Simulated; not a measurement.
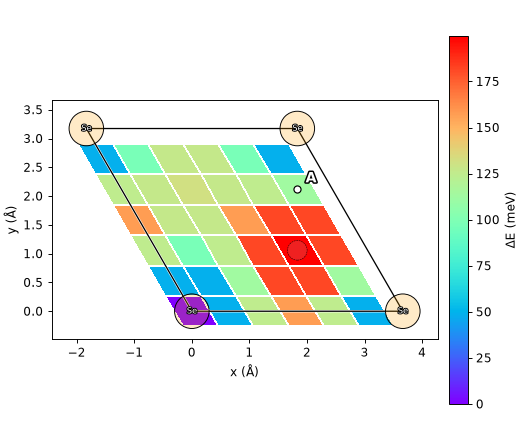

Br on a two-dimensional sheet of ZrSe₂ of the 1H type (3 atoms of substrate and one adsorbate in a 1 × 1 cell). Br is moved over the surface cell at a fixed height above a rigid substrate; the origin of the map has the adsorbate above Se2; the height is held at 2.50 Å. Places are given modulo a cell vector. The map is drawn in real space over the plane of the surface. The scan uses a 6 × 6 grid; 10 points were computed and 26 follow by symmetry. All energies are given in meV relative to the lowest grid point. Energies and slopes of some neighbouring points disagree (a jump in structure or state, or too coarse a mesh). The magnetic moment jumps between some neighbouring points. With one adsorbate in each 1 × 1 cell, its nearest image is 3.7 Å away, so neighbouring adsorbates interact. At a fixed height the lowest place need not be the adsorption site. The calculation used DFT PBE+D3(BJ), scalar-relativistic, plane waves, PAW. Settings: cutoff 420 eV, k-mesh 9×9×1, gaussian smearing 0.05 eV, spin-polarised.

The picture shows one coloured cell a grid point, labelled circles for the atoms of the top layer and small ones for the second layer, the outline of one cell of the plane, the point A.

Is A at rest? If not, where is it pushed?

Answer. A, at (5/6, 4/6) of the cell vectors, is not a stationary point. The computed force is 0.12 eV/Å in the plane, pointing up in the picture (components 0.00 and 0.12 eV/Å).

PAW datasets: the set soft_1.

Run time: the run behind this (4 atoms in its input) took 13 min on one thread of Arm Neoverse V1. Launch command: `dft run input.yaml --threads 1 --pin off --max-ram 3072MiB --backend cpu --events-out ev --progress --plain --runs-dir out`. The host was shared, so the time is rough. The program was a development build.
